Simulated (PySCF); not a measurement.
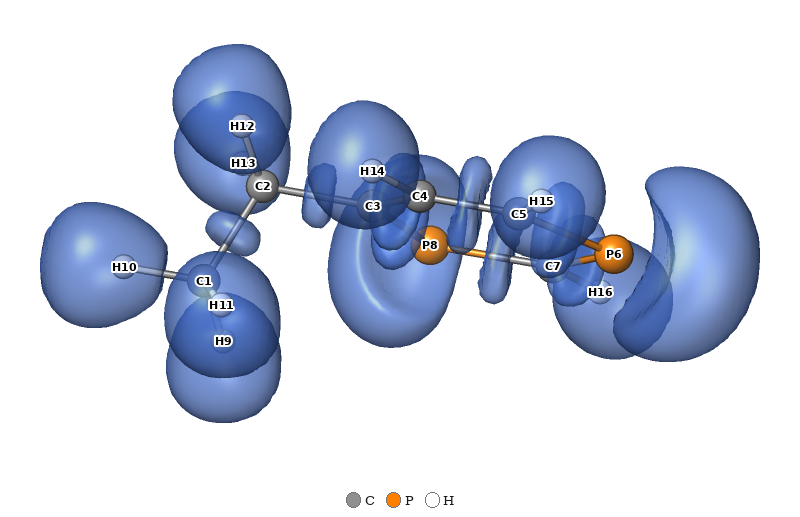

*C6H8P2 (SMILES CCc1ccpcp1). Isosurface of the electron localisation function at 0.85 (blue), seen from one side. Core shells and regions of very low density are left out.*

Geometry: GFN2-xTB.

Computed with PySCF, PBE0/def2-SVPD, SCF density, gas phase.

```xyz
16

C    -2.1494   -0.7587    0.4950
C    -1.3713   -0.3865   -0.7679
C     0.0658   -0.0884   -0.4257
C     0.3923    1.1934   -0.0178
C     1.6270    1.6662    0.3805
P     3.1234    0.7990    0.4973
C     2.6682   -0.7902   -0.0063
P     1.1584   -1.4482   -0.5240
H    -1.7049   -1.6371    0.9601
H    -3.1865   -0.9783    0.2526
H    -2.1240    0.0580    1.2138
H    -1.8336    0.4860   -1.2364
H    -1.4194   -1.2209   -1.4725
H    -0.4218    1.9132   -0.0164
H     1.6856    2.7120    0.6604
H     3.4826   -1.5105   -0.0040
```

Q: Identify the bonds, lone pairs and shells in this picture.

A: The surface consists of four regions between bonded C–C atoms (shared pairs), four regions between bonded C–P atoms (shared pairs), eight regions around hydrogen nuclei and two lobes on P, pointing away from the bonds (lone pairs). Along the contacts the grid gives the following. C–C (1.38 Å): the ELF peaks at about 0.95 between the atoms (localised, covalent bonding). C–P (1.73 Å): the ELF peaks at about 0.95 between the atoms: a covalent bond.

The TDDFT PBE0/def2-SVPD run behind this (16 atoms in its input) took 50 s of wall time on one thread of Intel Xeon Platinum 8375C, with a peak memory of 1 GiB. The host was shared, so the time is rough.
